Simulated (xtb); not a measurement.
**Run report: SnHSCl, geometry relaxation (part 1 of 3)**

- system: SnHSCl, multiplicity 3
- method: GFN2-xTB, GBSA solvent dmf (xtb 6.7.1)

The geometry comes from this level: PBE0-D4/def2-TZVP.

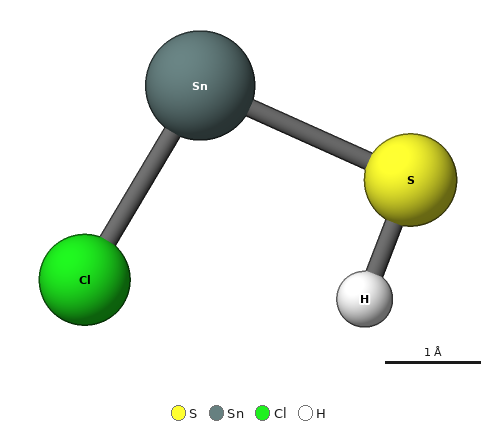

*The structure as given in the input (ball-and-stick view, seen on its broad side). Sticks mark near contacts.*

Input file (coord):
```
$coord
      0.350922141343      2.812857336505     -0.774220793259  s
     -2.637490752140     -0.664616678031     -0.645908389397  sn
      0.167807679867     -3.685532860858      1.148575538548  cl
      2.223640730847      1.423530689681      0.233192203779  h
$end
```

File .CHRG:
```
0
```

File .UHF:
```
2
```

Run on 1 thread of Arm Neoverse V1, 24 GiB of memory available, shared host.

Run as:
```bash
xtb coord --gbsa dmf --ohess > out.txt
```

Output:
```
* xtb version 6.7.1
   ID    Z sym.   atoms
    1   16 s      1
    2   50 sn     2
    3   17 cl     3
    4    1 h      4

           -------------------------------------------------
          |                Calculation Setup                |
           -------------------------------------------------

          program call               : xtb coord --gbsa dmf --ohess
          coordinate file            : coord
          omp threads                :                     1

           -------------------------------------------------
          |                 G F N 2 - x T B                 |
           -------------------------------------------------

      * Hamiltonian:
        H0-scaling (s, p, d)           1.850000    2.230000    2.230000
        zeta-weighting                 0.500000
      * Dispersion:
        s8                             2.700000
        a1                             0.520000
        a2                             5.000000
        s9                             5.000000
      * Repulsion:
        kExp                           1.500000    1.000000
        rExp                           1.000000
      * Coulomb:
        alpha                          2.000000
        third order                    shell-resolved
        anisotropic                    true
        a3                             3.000000
        a5                             4.000000
        cn-shift                       1.200000
        cn-exp                         4.000000
        max-rad                        5.000000

      * Solvation model:               GBSA
        Solvent                        dmf
        Parameter file                 internal GFN2-xTB/GBSA
        Dielectric constant                3.7000E+01
        Reference state                gsolv [1 M gas/solution]
        Free energy shift                  3.3571E-03 Eh       2.1066E+00 kcal/mol
        Temperature                        2.9815E+02 K
        Density                            9.5000E-01 kg/L
        Solvent mass                       7.3100E+01 g/mol
        Interaction kernel             Still
        Born radius scaling (c1)           1.7181E+00
        Born radii integrator          GBOBC
        Born offset                        0.0000E+00 a0       0.0000E+00 AA
        H-bond correction              true
        Ion screening                  false
        Surface tension                    1.0000E-05 Eh       1.5569E+01 dyn/cm
        Grid points                               230 per atom

          ...................................................
          :                      SETUP                      :
          :.................................................:
          :  # basis functions                  31          :
          :  # atomic orbitals                  28          :
          :  # shells                           10          :
          :  # electrons                        18          :
          :  max. iterations                   250          :
          :  Hamiltonian                  GFN2-xTB          :
          :  restarted?                      false          :
          :  GBSA solvation                   true          :
          :  PC potential                    false          :
          :  electronic temp.          300.0000000     K    :
          :  accuracy                    1.0000000          :
          :  -> integral cutoff          0.2500000E+02      :
          :  -> integral neglect         0.1000000E-07      :
          :  -> SCF convergence          0.1000000E-05 Eh   :
          :  -> wf. convergence          0.1000000E-03 e    :
          :  Broyden damping             0.4000000          :
          :  net charge                          0          :
          :  unpaired electrons                  2          :
          ...................................................

 iter      E             dE          RMSdq      gap      omega  full diag
   1     -9.8303910 -0.983039E+01  0.174E+01    2.32       0.0  T
   2     -9.5453225  0.285069E+00  0.201E+01    1.06       1.0  T
   3    -10.4096191 -0.864297E+00  0.147E+01    1.86       1.0  T
   4    -10.3739966  0.356225E-01  0.193E+01    1.18       1.0  T
   5    -10.3598347  0.141619E-01  0.192E+01    1.01       1.0  T
   6    -10.3581188  0.171581E-02  0.189E+01    0.98       1.0  T
   7    -10.3603985 -0.227971E-02  0.513E+00    0.73       1.0  T
   8    -10.3620019 -0.160333E-02  0.258E+01    0.45       1.0  T
   9    -10.3939900 -0.319881E-01  0.171E+01    0.93       1.0  T
  10    -10.3905856  0.340441E-02  0.165E+01    1.12       1.0  T
  11    -10.4022477 -0.116622E-01  0.126E+01    1.39       1.0  T
  12    -10.4108843 -0.863658E-02  0.420E+00    1.62       1.0  T
  13    -10.4131847 -0.230039E-02  0.261E+00    1.56       1.0  T
  14    -10.4129284  0.256302E-03  0.204E+00    1.62       1.0  T
  15    -10.4138217 -0.893271E-03  0.101E+00    1.62       1.0  T
  16    -10.4139066 -0.849696E-04  0.465E-01    1.63       1.0  T
  17    -10.4138799  0.267727E-04  0.344E-01    1.65       1.0  T
  18    -10.4139104 -0.304819E-04  0.285E-01    1.64       1.0  T
  19    -10.4139219 -0.115576E-04  0.260E-01    1.65       1.0  T
  20    -10.4139278 -0.591999E-05  0.124E-01    1.64       1.0  T
  21    -10.4139299 -0.203162E-05  0.628E-02    1.64       1.0  T
  22    -10.4139297  0.184110E-06  0.441E-02    1.64       1.1  T
  23    -10.4139301 -0.381714E-06  0.785E-03    1.64       6.4  T
  24    -10.4139301 -0.479456E-07  0.536E-03    1.64       9.3  T
  25    -10.4139301 -0.769888E-08  0.238E-03    1.64      21.0  T
  26    -10.4139301 -0.657032E-09  0.982E-04    1.64      50.9  T
  27    -10.4139301 -0.706528E-10  0.925E-04    1.64      54.0  T

   *** convergence criteria satisfied after 27 iterations ***

         #    Occupation            Energy/Eh            Energy/eV
      -------------------------------------------------------------
         1        2.0000           -1.0591055             -28.8197
       ...           ...                  ...                  ...
         4        2.0000           -0.5115053             -13.9188
         5        2.0000           -0.4574742             -12.4485
         6        2.0000           -0.4437175             -12.0742
         7        2.0000           -0.4437101             -12.0740
         8        1.6402           -0.4254193             -11.5762
         9        1.3598           -0.4243241             -11.5464
        10        1.0000           -0.2660996              -7.2409 (HOMO)
        11                         -0.2058931              -5.6026 (LUMO)
        12                         -0.1712571              -4.6601
        13                         -0.1426413              -3.8815
        14                         -0.0775243              -2.1095
        15                         -0.0620635              -1.6888
       ...                                ...                  ...
        28                          0.6025832              16.3971
      -------------------------------------------------------------
                  HL-Gap            0.0602065 Eh            1.6383 eV
             Fermi-level           -0.3304340 Eh           -8.9916 eV

 transition dipole moment (au) for excitation:           9          10
     X       Y       Z
  -0.0421   0.0414   0.1353  total (au/Debye):    0.148   0.375
 dE (eV)             :    4.306
 oscillator strength :  0.32512E-02

 SCC (total)                   0 d,  0 h,  0 min,  0.008 sec
 SCC setup                      ...        0 min,  0.000 sec (  1.859%)
 Dispersion                     ...        0 min,  0.000 sec (  0.248%)
 classical contributions        ...        0 min,  0.000 sec (  0.075%)
 integral evaluation            ...        0 min,  0.001 sec (  8.042%)
 iterations                     ...        0 min,  0.005 sec ( 63.424%)
 molecular gradient             ...        0 min,  0.001 sec ( 11.438%)
 printout                       ...        0 min,  0.001 sec ( 14.711%)

         :::::::::::::::::::::::::::::::::::::::::::::::::::::
         ::                     SUMMARY                     ::
         :::::::::::::::::::::::::::::::::::::::::::::::::::::
         :: total energy             -10.402020111073 Eh    ::
         :: w/o Gsasa/hb/shift       -10.393979995107 Eh    ::
         :: gradient norm              0.056399580888 Eh/a0 ::
         :: HOMO-LUMO gap              1.638303259228 eV    ::
         ::.................................................::
         :: SCC energy               -10.413929956049 Eh    ::
         :: -> isotropic ES            0.007693618989 Eh    ::
         :: -> anisotropic ES          0.000124975330 Eh    ::
         :: -> anisotropic XC         -0.000101505112 Eh    ::
         :: -> dispersion             -0.003185732829 Eh    ::
         :: -> Gsolv                  -0.009595531650 Eh    ::
         ::    -> Gelec               -0.001555415683 Eh    ::
         ::    -> Gsasa               -0.009785594240 Eh    ::
         ::    -> Ghb                 -0.001611590817 Eh    ::
         ::    -> Gshift               0.003357069090 Eh    ::
         :: repulsion energy           0.011909844975 Eh    ::
         :: add. restraining           0.000000000000 Eh    ::
         :: total charge               0.000000000000 e     ::
         :::::::::::::::::::::::::::::::::::::::::::::::::::::

      -----------------------------------------------------------
     |                   =====================                   |
     |                        A N C O P T                        |
     |                   =====================                   |
     |               Approximate Normal Coordinate               |
     |                Rational Function Optimizer                |
      -----------------------------------------------------------

          ...................................................
          :                      SETUP                      :
          :.................................................:
          :   optimization level            normal          :
          :   max. optcycles                   200          :
          :   ANC micro-cycles                  20          :
          :   degrees of freedom                 6          :
          :.................................................:
          :   RF solver                   davidson          :
          :   write xtbopt.log                true          :
          :   linear?                        false          :
          :   energy convergence         0.5000000E-05 Eh   :
          :   grad. convergence          0.1000000E-02 Eh/α :
          :   maximum RF displ.          1.0000000          :
          :   Hlow (freq-cutoff)         0.1000000E-01      :
          :   Hmax (freq-cutoff)         5.0000000          :
          :   S6 in model hess.         20.0000000          :
          ...................................................

generating ANC from exact Hessian ...
Using Lindh-Hessian (1995)
 Shifting diagonal of input Hessian by    9.8804746605021462E-003
 Lowest  eigenvalues of input Hessian
    0.000000    0.000000    0.000000    0.000000    0.000000    0.000000
    0.010000    0.011094    0.011442    0.067948    0.084450    0.794057
 Highest eigenvalues
    0.010000    0.011094    0.011442    0.067948    0.084450    0.794057

........................................................................
.............................. CYCLE    1 ..............................
........................................................................

 iter      E             dE          RMSdq      gap      omega  full diag
   1    -10.4139301 -0.104139E+02  0.922E-04    1.64       0.0  T
   2    -10.4139301  0.123231E-08  0.183E-03    1.64      27.4  T
   3    -10.4139301 -0.113500E-08  0.922E-04    1.64      54.2  T
   4    -10.4139301  0.143519E-09  0.113E-03    1.64      44.2  T
   5    -10.4139301 -0.383205E-09  0.231E-04    1.64     216.8  T
     SCC iter.                  ...        0 min,  0.001 sec
     gradient                   ...        0 min,  0.001 sec
 * total energy  :   -10.4020201 Eh     change       -0.6760281E-10 Eh
   gradient norm :     0.0563998 Eh/α   predicted     0.0000000E+00 (-100.00%)
   displ. norm   :     0.5649970 α      lambda       -0.3074227E-01
   maximum displ.:     0.5447575 α      in ANC's #4, #2, #5, ...

........................................................................
.............................. CYCLE    2 ..............................
........................................................................
```

The xtb run behind this (4 atoms in its input) took 0.13 s of wall time on one thread of Arm Neoverse V1. The machine was shared with other jobs.
